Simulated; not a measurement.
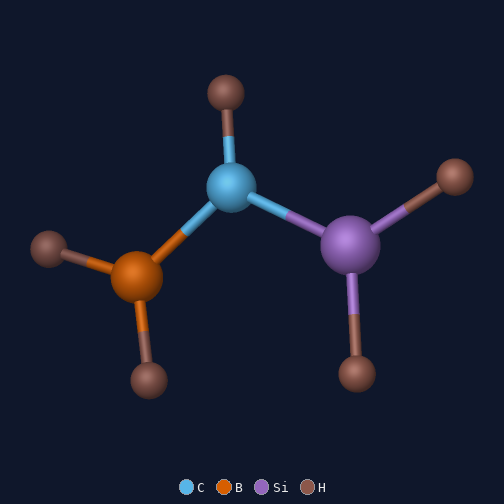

The geometry was computed by an optimisation with PBE0-D4/def2-TZVP. No frequency run is at hand to confirm it as a minimum. Level of theory: RKS PBE0-D4/def2-TZVPP.

Predict the main results.

The species is CH₅BSi.
- HOMO energy (Kohn–Sham orbital): −7.46 eV
- LUMO energy (Kohn–Sham orbital): −2.34 eV
- HOMO–LUMO gap: 5.12 eV
- dispersion correction: −11.4 kJ/mol

Run time: the PBE0-D4/def2-TZVPP run behind this (8 atoms in its input) needed 1.9 s of wall time on 2 threads of Intel Xeon Platinum 8223CL. The host was shared, so the time is rough. The program was a development build.
